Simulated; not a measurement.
**Nb: geometry relaxation**

System: Nb (1 atom in the cell).
Method: DFT, PBEsol, PAW with the program's default frozen-core files, scalar-relativistic, no spin polarisation.

The structure was built on a prototype by a generator; it need not be a known phase. It belongs to a series of runs on one base structure; here: cell relaxed at zero pressure. Figures and captions count atoms from 1; the log counts them from 0 in places.

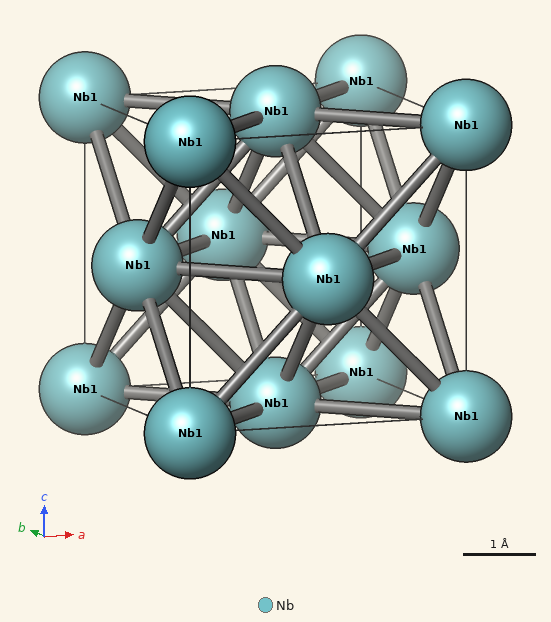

Figure 1. The input geometry (ball-and-stick view of the cell 4 times as large as that of the calculation, set on its symmetry axes, seen slightly off an axis; atoms are numbered from 1 in the order of the input). An atom can appear more than once, as a periodic image. Near neighbours in the periodic cell (some may lie outside the picture): Nb has 12 Nb at 2.91 Å.

Input file
```yaml
crystal:
  lattice:
    - [0.0, 2.0603678609, 2.0603678609]
    - [2.0603678609, 0.0, 2.0603678609]
    - [2.0603678609, 2.0603678609, 0.0]
  atoms:
    - { symbol: Nb, position: [0.0, 0.0, 0.0] }
kpoints:
  mp_grid: { grid: [17, 17, 17] }
scf:
  occupations: { method: fermi_dirac, width: 0.05 }
hamiltonian:
  xc: pbesol
  pseudopotentials: { kind: paw }
output:
  forces: true
  stress: true
relax:
  f_tol: 0.005
  max_steps: 40
  cell: {}
```

Command:
```bash
dft run input.yaml --threads 1 --pin off --max-ram 3584MiB --backend cpu --events-out ev --progress --plain --runs-dir out
```

What the program printed
```
Engine: dft, x86_64-unknown-linux-gnu
Pseudopotentials: kind: paw
Pseudopotential: Nb, paw, valence charge 13, recommended cutoff 420 eV (normal), Nb.paw
Functional definition: PBEsol
  exchange = pbesol_x
  correlation = pbesol_c
Crystal: 1 atoms, lattice volume = 17.493 Å³
Basis set: ecut = 420 eV, 331 PW (Γ), exchange–correlation on 40×40×40 points (8 copies of the dense FFT grid, shifted against one another)
Bands: 11, of which v1, the nominal top of the filled ones, is band 7 counted from 1 (6 counted from 0)
Symmetry: 48 space group operations
Space group: Fm-3m (ITA 225), of the structure as read, at distance tolerance 2.6e-5 Å
k-points: 165 of 4913
Non-local potential: Nb, projectors of the file, l = 0: 3, l = 1: 2, l = 2: 2, l = 3: 1
PAW form: soft (Blöchl's): semilocal exchange-correlation on the pseudo side does not see the compensation charge
PAW frozen core: Nb, regenerated for the run's functional, and the local potential with it (the file was generated under x = pbe(κ = 0.804, μ = 0.2195149727645171), c = pbe(β = 0.06672455060314922))
PAW one-centre angular grid: Nb, 590 points (default); XC on 64 Gauss nodes
Initial density: superposition of atomic densities (neutral atoms: chi_scale 0, normalization atom), corrected by the library's trained network
Initial wavefunctions: pseudopotential atomic-orbital guess
Functional: x = pbesol(κ = 0.804, μ = 0.12345679012345678), c = pbesol(β = 0.046)
SCF iter   1: F=—  HF=-4495.097824 eV  |F-HF|=—  |Δ(HF+E_count)|=         —  Δρ=4.79e-3  dr2=1.75e-3  ethr=1.77e-3  ⟨swp⟩=5.1  Hψ=10665  notcnv=0
preconditioner: auto → none  [metal: Δε(μ)=0.014 eV  Ē_g=7.650 eV  σ=0.050 eV  W_gap=0.07  n_scr=0 (ndim 8)  ℏωp=19.9 eV  f_vac=0.000  D(μ)=1.60/eV (n_scr^D=14)]
SCF iter   2: F=—  HF=-4495.097470 eV  |F-HF|=—  |Δ(HF+E_count)|=   3.54e-4  Δρ=2.25e-3  dr2=2.30e-4  ethr=1.34e-5  ⟨swp⟩=2.2  Hψ=3734  notcnv=0
SCF iter   3: F=—  HF=-4495.097469 eV  |F-HF|=—  |Δ(HF+E_count)|=   1.73e-6  Δρ=6.03e-4  dr2=1.78e-5  ethr=1.77e-6  ⟨swp⟩=1.0  Hψ=1801  notcnv=0
SCF iter   4: F=—  HF=-4495.097470 eV  |F-HF|=—  |Δ(HF+E_count)|=   1.22e-6  Δρ=5.02e-5  dr2=1.62e-7  ethr=1.37e-7  ⟨swp⟩=1.9  Hψ=2733  notcnv=0
iter 5 did not close the SCF: its close was put off for the readings that it lacked (scf_convergence_deferred on its scf_iter line)
SCF iter   5: F=-4495.097470 eV  HF=-4495.097470 eV  |F-HF|=1.46e-9  |Δ(HF+E_count)|=   6.42e-9  Δρ=6.21e-6  dr2=2.54e-9  ethr=1.24e-9  ⟨swp⟩=2.1  Hψ=2884  notcnv=0
SCF iter   6: F=-4495.097470 eV  HF=-4495.097470 eV  |F-HF|=5.00e-11  |Δ(HF+E_count)|=  8.57e-10  Δρ=1.16e-6  dr2=8.14e-11  ethr=1.95e-11  ⟨swp⟩=1.0  Hψ=5387  notcnv=0
SCF 1 converged in 6 iterations: F = -4495.097470 eV  dr2 = 8.14e-11
  greatest PAW one-centre occupation: 0.998 electrons in one spin orbital (limit 2), on the Nb atom at site 0 (counted from 0), in its partial waves of l = 0
relax step   1: F+E_penalty+E_count = -4495.09746992 eV  Δ(F+E_penalty+E_count) = +0.000e0 eV  max|allowed force component| = 0.000e0 eV/Å  Δτ_max = 0.0000 Å  P = +6.679 GPa  Ω = 17.493 Å³  (6 SCF iters, dr2 threshold 1.00e-7 eV, accepted)
Crystal: 1 atoms, lattice volume = 19.725 Å³
Basis set: ecut = 420 eV, 387 PW (Γ), exchange–correlation on 40×40×40 points (8 copies of the dense FFT grid, shifted against one another)
Initial density: handed on by an earlier stage of this run
Initial wavefunctions: those handed on with the density
iter 1 solved again at ethr=1.71e-5 eV; its pass at ethr=3.10e-3 eV (dr2=2.22e-3 eV) is discarded
SCF iter   1: F=—  HF=-4495.042961 eV  |F-HF|=—  |Δ(HF+E_count)|=         —  Δρ=4.95e-3  dr2=2.15e-3  ethr=1.71e-5  ⟨swp⟩=1.0  Hψ=13633  notcnv=0
preconditioner: auto → none  [metal: Δε(μ)=0.015 eV  Ē_g=6.777 eV  σ=0.050 eV  W_gap=0.08  n_scr=8 (ndim 8)  ℏωp=18.7 eV  f_vac=0.000  D(μ)=1.63/eV (n_scr^D=14)]
SCF iter   2: F=—  HF=-4495.043312 eV  |F-HF|=—  |Δ(HF+E_count)|=   3.51e-4  Δρ=2.23e-3  dr2=4.24e-4  ethr=1.66e-5  ⟨swp⟩=1.0  Hψ=1815  notcnv=0
SCF iter   3: F=—  HF=-4495.043493 eV  |F-HF|=—  |Δ(HF+E_count)|=   1.80e-4  Δρ=3.53e-4  dr2=1.67e-5  ethr=3.26e-6  ⟨swp⟩=1.0  Hψ=1815  notcnv=0
SCF iter   4: F=—  HF=-4495.043488 eV  |F-HF|=—  |Δ(HF+E_count)|=   4.49e-6  Δρ=6.44e-5  dr2=1.85e-7  ethr=1.29e-7  ⟨swp⟩=2.2  Hψ=2674  notcnv=0
SCF iter   5: F=-4495.043488 eV  HF=-4495.043488 eV  |F-HF|=4.01e-10  |Δ(HF+E_count)|=   3.90e-8  Δρ=3.27e-6  dr2=7.05e-10  ethr=7.69e-10  ⟨swp⟩=4.0  Hψ=5543  notcnv=0
SCF 2 converged in 5 iterations: F = -4495.043488 eV  dr2 = 7.05e-10
relax step   2: F+E_penalty+E_count = -4495.04348811 eV  Δ(F+E_penalty+E_count) = +5.398e-2 eV  max|allowed force component| = 0.000e0 eV/Å  Δτ_max = 0.0000 Å  P = -12.562 GPa  Ω = 19.725 Å³  energy of the carried Pulay correction = -3.261e-4 eV  (5 SCF iters, dr2 threshold 1.00e-7 eV, rejected (line search))
Crystal: 1 atoms, lattice volume = 18.208 Å³
Basis set: ecut = 420 eV, 339 PW (Γ), exchange–correlation on 40×40×40 points (8 copies of the dense FFT grid, shifted against one another)
iter 1 solved again at ethr=5.96e-6 eV; its pass at ethr=3.10e-3 eV (dr2=7.75e-4 eV) is discarded
SCF iter   1: F=—  HF=-4495.109944 eV  |F-HF|=—  |Δ(HF+E_count)|=         —  Δρ=3.30e-3  dr2=8.23e-4  ethr=5.96e-6  ⟨swp⟩=1.3  Hψ=13926  notcnv=0
preconditioner: auto → none  [metal: Δε(μ)=0.011 eV  Ē_g=7.338 eV  σ=0.050 eV  W_gap=0.05  n_scr=0 (ndim 8)  ℏωp=19.5 eV  f_vac=0.000  D(μ)=1.62/eV (n_scr^D=14)]
SCF iter   2: F=—  HF=-4495.110100 eV  |F-HF|=—  |Δ(HF+E_count)|=   1.56e-4  Δρ=1.53e-3  dr2=1.74e-4  ethr=5.96e-6  ⟨swp⟩=1.0  Hψ=1815  notcnv=0
SCF iter   3: F=—  HF=-4495.110169 eV  |F-HF|=—  |Δ(HF+E_count)|=   6.81e-5  Δρ=1.75e-4  dr2=4.00e-6  ethr=1.34e-6  ⟨swp⟩=1.0  Hψ=1815  notcnv=0
SCF iter   4: F=—  HF=-4495.110166 eV  |F-HF|=—  |Δ(HF+E_count)|=   2.31e-6  Δρ=4.02e-5  dr2=6.11e-8  ethr=3.07e-8  ⟨swp⟩=2.1  Hψ=2664  notcnv=0
SCF iter   5: F=—  HF=-4495.110167 eV  |F-HF|=—  |Δ(HF+E_count)|=   3.60e-7  Δρ=1.62e-6  dr2=3.05e-10  ethr=4.70e-10  ⟨swp⟩=2.2  Hψ=2571  notcnv=0
SCF iter   6: F=-4495.110167 eV  HF=-4495.110167 eV  |F-HF|=0.00e0  |Δ(HF+E_count)|=  8.00e-11  Δρ=1.49e-7  dr2=2.38e-12  ethr=1.00e-12  ⟨swp⟩=5.6  Hψ=6690  notcnv=0
SCF 3 converged in 6 iterations: F = -4495.110167 eV  dr2 = 2.38e-12
relax step   3: F+E_penalty+E_count = -4495.11016668 eV  Δ(F+E_penalty+E_count) = -1.270e-2 eV  max|allowed force component| = 0.000e0 eV/Å  Δτ_max = 0.0000 Å  P = -0.716 GPa  Ω = 18.208 Å³  energy of the carried Pulay correction = -1.089e-4 eV  (6 SCF iters, accepted)
Crystal: 1 atoms, lattice volume = 18.136 Å³
iter 1 solved again at ethr=1.15e-8 eV; its pass at ethr=3.10e-3 eV (dr2=1.50e-6 eV) is discarded
SCF iter   1: F=—  HF=-4495.110346 eV  |F-HF|=—  |Δ(HF+E_count)|=         —  Δρ=1.62e-4  dr2=2.04e-6  ethr=1.15e-8  ⟨swp⟩=2.1  Hψ=12752  notcnv=0
preconditioner: auto → none  [metal: Δε(μ)=0.013 eV  Ē_g=7.368 eV  σ=0.050 eV  W_gap=0.07  n_scr=0 (ndim 8)  ℏωp=19.5 eV  f_vac=0.000  D(μ)=1.62/eV (n_scr^D=14)]
SCF iter   2: F=—  HF=-4495.110345 eV  |F-HF|=—  |Δ(HF+E_count)|=   8.62e-7  Δρ=7.23e-5  dr2=3.82e-7  ethr=1.15e-8  ⟨swp⟩=2.0  Hψ=2637  notcnv=0
SCF iter   3: F=-4495.110345 eV  HF=-4495.110345 eV  |F-HF|=4.24e-9  |Δ(HF+E_count)|=   1.93e-7  Δρ=1.14e-5  dr2=1.36e-8  ethr=7.69e-10  ⟨swp⟩=4.0  Hψ=4930  notcnv=0
SCF 4 converged in 3 iterations: F = -4495.110345 eV  dr2 = 1.36e-8
relax step   4: F+E_penalty+E_count = -4495.11034549 eV  Δ(F+E_penalty+E_count) = -1.788e-4 eV  max|allowed force component| = 0.000e0 eV/Å  Δτ_max = 0.0000 Å  P = -0.034 GPa  Ω = 18.136 Å³  energy of the carried Pulay correction = -9.816e-5 eV  (3 SCF iters, dr2 threshold 1.00e-7 eV, accepted)
Initial wavefunctions: pseudopotential atomic-orbital guess (no wavefunctions were taken with the density)
iter 1 solved again at ethr=3.31e-8 eV; its pass at ethr=3.10e-3 eV (dr2=4.31e-6 eV) is discarded
SCF iter   1: F=—  HF=-4495.110444 eV  |F-HF|=—  |Δ(HF+E_count)|=         —  Δρ=5.02e-5  dr2=5.45e-8  ethr=3.31e-8  ⟨swp⟩=3.1  Hψ=15994  notcnv=0
SCF iter   2: F=—  HF=-4495.110444 eV  |F-HF|=—  |Δ(HF+E_count)|=   6.18e-7  Δρ=2.48e-5  dr2=1.22e-8  ethr=4.19e-10  ⟨swp⟩=1.1  Hψ=1912  notcnv=0
SCF iter   3: F=—  HF=-4495.110444 eV  |F-HF|=—  |Δ(HF+E_count)|=   1.27e-8  Δρ=1.61e-6  dr2=1.67e-10  ethr=9.42e-11  ⟨swp⟩=2.0  Hψ=2878  notcnv=0
SCF iter   4: F=—  HF=-4495.110444 eV  |F-HF|=—  |Δ(HF+E_count)|=  1.55e-11  Δρ=2.97e-7  dr2=1.10e-11  ethr=1.00e-12  ⟨swp⟩=5.4  Hψ=6702  notcnv=0
SCF iter   5: F=-4495.110444 eV  HF=-4495.110444 eV  |F-HF|=9.09e-13  |Δ(HF+E_count)|=  3.64e-12  Δρ=5.88e-8  dr2=3.19e-13  ethr=1.00e-12  ⟨swp⟩=4.9  Hψ=6020  notcnv=0
SCF 5 converged in 5 iterations: F = -4495.110444 eV  dr2 = 3.19e-13
relax step   5: F+E_penalty+E_count = -4495.11044369 eV  Δ(F+E_penalty+E_count) = -9.820e-5 eV  max|allowed force component| = 0.000e0 eV/Å  Δτ_max = 0.0000 Å  P = -0.034 GPa  Ω = 18.136 Å³  stress off target by 3.37e-2 GPa  SCF on the basis re-selected at this cell (its energy is not comparable with the rows above)  (5 SCF iters)
```

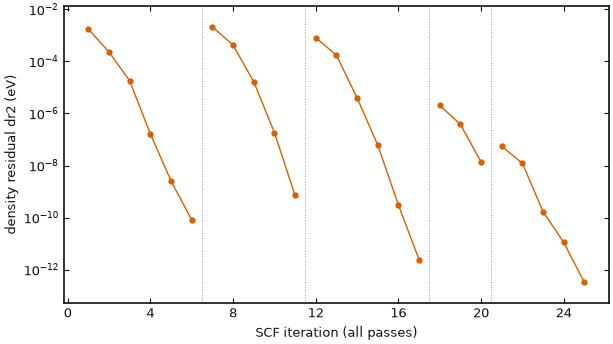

Figure 2. Convergence of the self-consistent field: density residual dr2 against the SCF iteration. The dotted lines part the SCF passes of the relaxation: geometry steps, rejected trials and re-solves on a re-selected basis. The 5 passes take 3 to 6 iterations each, 25 in all.

```
basis re-selected at this cell: Δ(F+E_penalty+E_count) = -9.820e-5 eV, ΔP = +0.000 GPa vs the last step (what re-selecting the basis moved, of the pressure what is left beyond the Pulay correction that the steps carried, after the strain that the cell walked since its last selection, with what the two solves' SCF thresholds leave and, on support functions, any second-order correction that the steps lacked; it is no measure of the basis error at this ecutwfc). This SCF's stress stands 3.37e-2 GPa from its target on what of the cell is left free (relax.cell.stress_tol is 5.00e-2 GPa) and its largest allowed force component is 0.00e0 eV/Å (relax.f_tol is 5.00e-3 eV/Å): within both
SCF converged after 5 iterations
Free energy (F): -4495.110444 eV
Harris-Foulkes:  -4495.110444 eV  (|F-HF|=9.09e-13)
Internal energy: -4495.097347 eV  (E = F + TS)
E sigma→0 (E₀):  -4495.103895 eV
Entropy (-TS):   -0.013096 eV (-13.096 meV/atom)
Fermi energy:    17.868797 eV
--- Per-component energies (eV) ---
  E_band       = -70.191807
  E_kinetic    = 395.071009
  E_local      = -698.698189  (includes V_loc(G=0)·N_el)
  E_nonlocal   = 121.516407
  E_hartree    = 216.629832
  E_xc         = -174.430577
  E_vxc        = -212.426156  (∫ρ·V_xc dr)
  E_paw        = -3017.756517  (= ΣΔE_a)
  E_vpaw       = -108.914561  (= ΣTr[D̂ρ^β])
  E_aug_tail   = 0.000008  (compensation charges beyond the density's cutoff)
  E_ewald      = -1337.618030
  E_core_change = 0.188709  (= ΣΔE_core)
  E_smearing   = -0.013096  (= −TS)
  E_closure    = 0.000000  (closes the sum)
  Σ components = -4495.110444   (vs F -4495.110444, Δ=0.00e0)
--- Forces (eV/Å), atoms counted from 1 ---
  atom   1  Nb    -0.00000000     0.00000000     0.00000000
  max |Σ_I F_I| component: 4.11e-32 eV/Å
--- Stress (GPa, compression-positive) ---
       -0.033695      -0.000000      -0.000000
       -0.000000      -0.033695       0.000000
       -0.000000       0.000000      -0.033695
  P = ⅓ Tr σ = -0.0337 GPa (-0.337 kbar)
--- Relaxed structure (4 steps of the walk, 3 accepted, 1 SCFs on fresh bases) ---
  F+E_penalty+E_count = -4495.11044369 eV   max|allowed force component| = 0.000e0 eV/Å   (the final SCF, on the basis selected at the relaxed cell)
  cell:  # Å, volume = 18.1363 Å³
    - [-3.1846075205597443e-35, 2.0853198367697425, 2.0853198367697425]
    - [2.0853198367697425, 1.0031513689763192e-34, 2.0853198367697425]
    - [2.0853198367697425, 2.0853198367697425, -1.0349974441819173e-35]
  atoms:
    - { symbol: Nb, position: [0.0, 0.0, 0.0] }
```

Trajectory as extended XYZ (Å, eV, eV/Å), 5 frames, from step=1 to step=5
```
1
Lattice="0.0000 2.0604 2.0604 2.0604 0.0000 2.0604 2.0604 2.0604 0.0000" Properties=species:S:1:pos:R:3:forces:R:3 step=1 energy=-4495.09747 pressure_GPa=6.68
Nb    0.0000    0.0000    0.0000    0.0000   0.0000   0.0000
1
Lattice="0.0000 2.1445 2.1445 2.1445 0.0000 2.1445 2.1445 2.1445 0.0000" Properties=species:S:1:pos:R:3:forces:R:3 step=2 energy=-4495.04349 pressure_GPa=-12.56 accepted=F
Nb    0.0000    0.0000    0.0000    0.0000   0.0000   0.0000
1
Lattice="0.0000 2.0881 2.0881 2.0881 0.0000 2.0881 2.0881 2.0881 0.0000" Properties=species:S:1:pos:R:3:forces:R:3 step=3 energy=-4495.11017 pressure_GPa=-0.72
Nb    0.0000    0.0000    0.0000    0.0000   0.0000   0.0000
1
Lattice="0.0000 2.0853 2.0853 2.0853 0.0000 2.0853 2.0853 2.0853 0.0000" Properties=species:S:1:pos:R:3:forces:R:3 step=4 energy=-4495.11035 pressure_GPa=-0.03
Nb    0.0000    0.0000    0.0000    0.0000   0.0000   0.0000
1
Lattice="0.0000 2.0853 2.0853 2.0853 0.0000 2.0853 2.0853 2.0853 0.0000" Properties=species:S:1:pos:R:3:forces:R:3 step=5 energy=-4495.11044 pressure_GPa=-0.03
Nb    0.0000    0.0000    0.0000    0.0000   0.0000   0.0000
```

Key numbers

- outcome: converged
- space group (tolerance 0.01 Å): Fm-3m (225)
- electrons treated: 13
- free energy: −4495.1104 eV
- Fermi energy: 17.869 eV
- pressure: −0.03 GPa
- final volume: 18.14 Å³
- largest force (length of the vector) at the end: under 0.001 eV/Å
- final cell: a = 2.949 Å, b = 2.949 Å, c = 2.949 Å, α = 60.00°, β = 60.00°, γ = 60.00°
- hardware: 1 thread of Intel Xeon @ 2.50GHz (Skylake/Cascade Lake), 32 GiB of memory available, shared host
- wall time: 11 s
- peak memory: 0.38 GiB
